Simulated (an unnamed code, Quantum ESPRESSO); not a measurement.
# 1T-HfS2, 2 layers, AA stacking: the dipole at a withheld member of a series

Method. Quantum ESPRESSO 7.5, PBE, GBRV ultrasoft. Cell and atoms are relaxed without a field with a D3(BJ) correction and then held. Sawtooth field with dipole correction, 17 Å of vacuum in the starting cell, Fermi-Dirac smearing of 0.002 Ry; bands along a path at each field. The series steps the field along the normal.

```
field along the normal  dipole (e Å)
                 0 V/Å        −0.000
              0.05 V/Å         0.030
               0.1 V/Å         0.059
               0.3 V/Å         0.178
               0.4 V/Å         0.237
```

**Question.** What is the dipole at 0.2 V/Å?

**Fit.** The rows at 0.1 V/Å and 0.3 V/Å give a slope of (0.178 − (0.059))/(0.3 − (0.1)) = 0.595, so a straight line gives 0.118 e Å. A parabola through these and the row at 0.05 V/Å gives 0.118 e Å.

**The withheld run.** 0.119 e Å. The line misses by −0.001 and the parabola by −0.001 e Å. Both misses are under 5 % of the step from the nearer row.

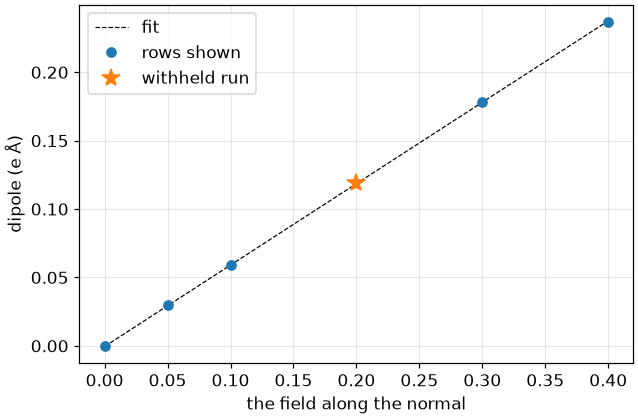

The rows shown, the fit and the withheld run.

**Limits.** Ions are held; semilocal gaps are too small; in strong fields empty levels can belong to the vacuum; one stacking. Members without a usable value, or on the other side of zero field or charge, are not listed.

Measured cost of this study's runs, whether or not they are used above (PBE, HfS2, 6 atoms), all on 4 MPI ranks of Arm Neoverse V1, shared host:

| program | run | k-mesh | cutoff | runs | wall time |
| --- | --- | --- | --- | --- | --- |
| Quantum ESPRESSO's pw.x | SCF | 12×12×1 | 40 Ry | 11 | 2.6 to 6 min each |
| Quantum ESPRESSO's pp.x | post-processing | – | – | 11 | 1.3 s each |
| Quantum ESPRESSO's pw.x | bands at fixed density | – | 40 Ry | 11 | 45 to 49 s each |

Each time is that of one step. Some steps read the files of earlier runs, which need not all be listed here.

[Logs are printed without paths, hosts, clocks, repeated set-up lines and the standing remarks that a program may print on its own settings, such as how far it seeks lower states.]
